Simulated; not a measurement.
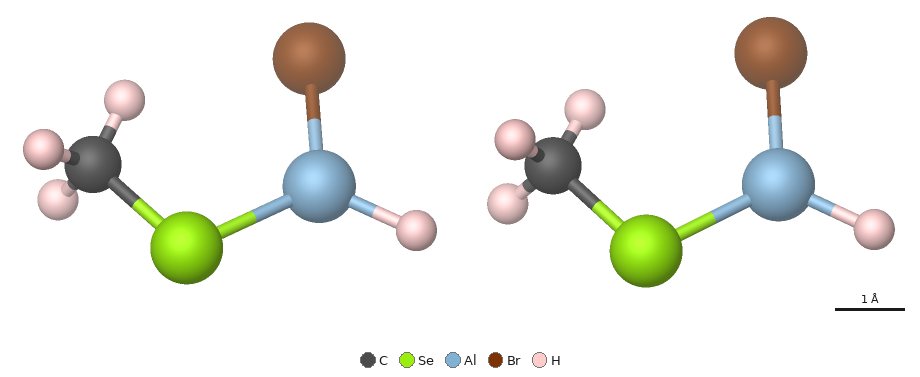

Two geometries of CH4AlBrSe, drawn at one scale. One is the start of a relaxation, the other its converged end. Style: ball-and-stick. Shown from a free direction.

These are results of an electronic-structure code, RKS PBE0-D4/def2-TZVP, not measurements. Settings: force threshold 0.005 eV/Å; at most 150 steps.

### Which geometry has the lower energy?

The right one is the relaxed one. The start comes from PBE-D4/def2-SVP. The largest move after the best rigid fit is that of an H atom, 0.24 Å. By element the largest moves are H 0.24 Å, Br 0.16 Å, Se 0.12 Å, Al 0.03 Å, C 0.03 Å. Some distances before and after: C–Se 1.983 → 1.963 Å, Al–Se 2.312 → 2.292 Å, Al–Br 2.281 → 2.261 Å, C–H 1.105 → 1.088 Å. After 17 accepted moves (18 points after the start) the energy has fallen by 0.63 kcal/mol. Largest force component: 0.41 eV/Å at the start, 0.0038 eV/Å at the end. The line search rejected the trial step at point 10 of the run, counted from 0.

Timing: the PBE0-D4/def2-TZVP relaxation behind this (8 atoms in its input) took 81 s on 4 threads of Arm Neoverse V2. Command: `dft run in.yaml --threads 4 --pin off --events-out ev --progress --plain --max-ram 10444MiB`. The host was shared, so the time is rough. The program was a development build.
